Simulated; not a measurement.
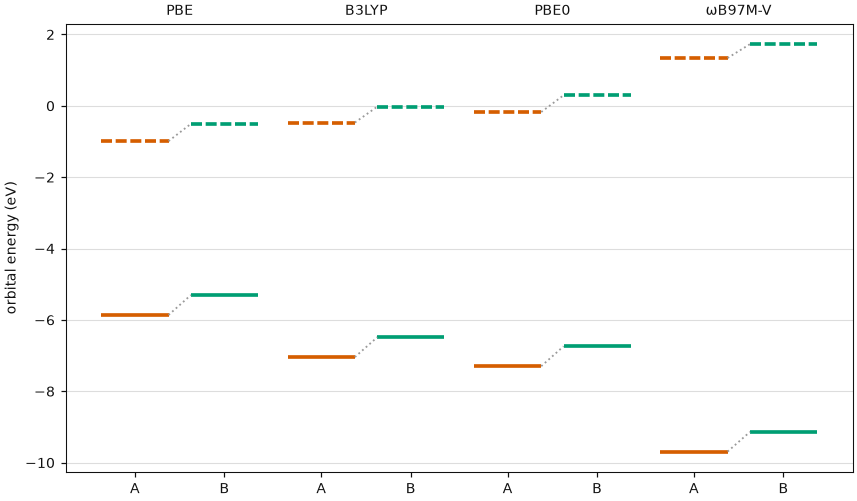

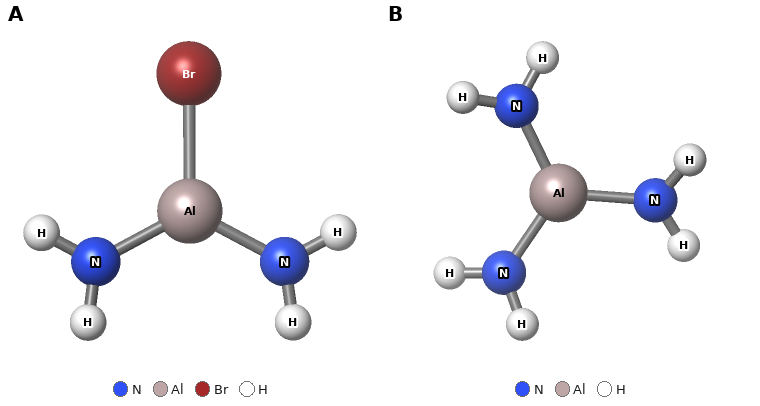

One change: A, AlN₂H₄Br (SMILES [NH2][Al]([NH2])[Br]), becomes B, AlN₃H₆ (SMILES [NH2][Al]([NH2])[NH2]). Br on Al is replaced by NH₂. HOMO (solid) and LUMO (dashed) computed in def2-TZVPP at PBE0-D4/def2-TZVP geometries, both minima by their frequencies, gas phase. Empty levels above zero depend strongly on the basis.

What does the change do to HOMO and LUMO?

PBE: the HOMO rises by 0.56 eV, the LUMO rises by 0.48 eV, and the separation goes from 4.87 to 4.80 eV. B3LYP: the HOMO rises by 0.56 eV, the LUMO rises by 0.45 eV, and the separation goes from 6.57 to 6.46 eV. PBE0: the HOMO rises by 0.56 eV, the LUMO rises by 0.47 eV, and the separation goes from 7.12 to 7.04 eV. ωB97M-V: the HOMO rises by 0.55 eV, the LUMO rises by 0.39 eV, and the separation goes from 11.03 to 10.87 eV.

Do the functionals agree on the effect?

They agree on the direction for both levels; the HOMO shift lies between 0.55 and 0.56 eV and the LUMO shift between 0.39 and 0.48 eV, while the separations themselves differ by up to 6.2 eV between functionals.
